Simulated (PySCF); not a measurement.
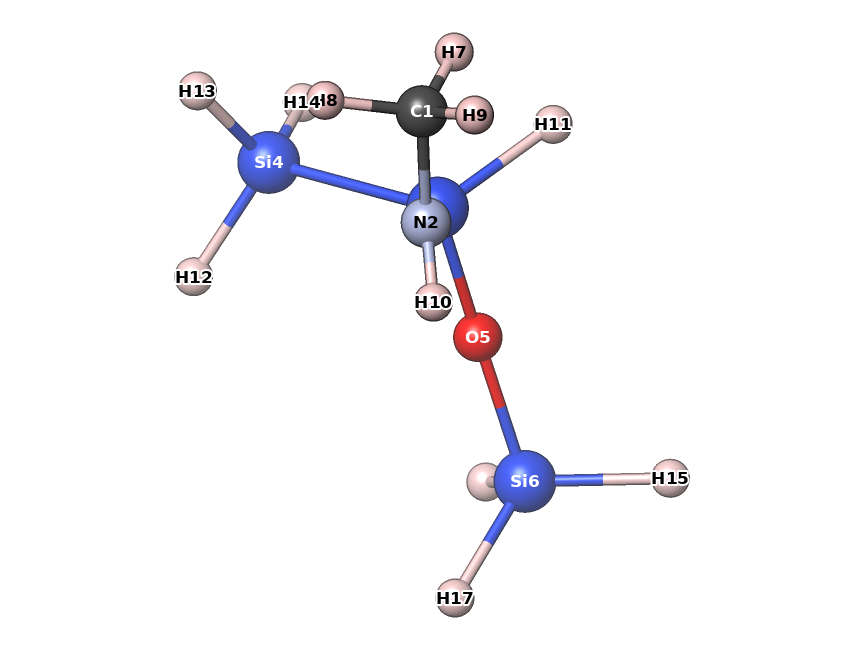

Si3 lies behind N2. The molecule seen nearly along the N2–Si3 bond, N2 in front. Depth is shown by fading: the farther an atom, the more it takes the colour of the background. Geometry: a frame of a GFN2-xTB molecular-dynamics simulation, not a minimum.

**What is the torsion angle C1–N2–Si3–Si4? The sign is positive where the front bond must turn clockwise to cover the back bond.**

−79°, synclinal (gauche).

The PBE0/pcSseg-1 NMR shielding run behind this (17 atoms in its input) took 64 s of wall time on one thread (processor not recorded).
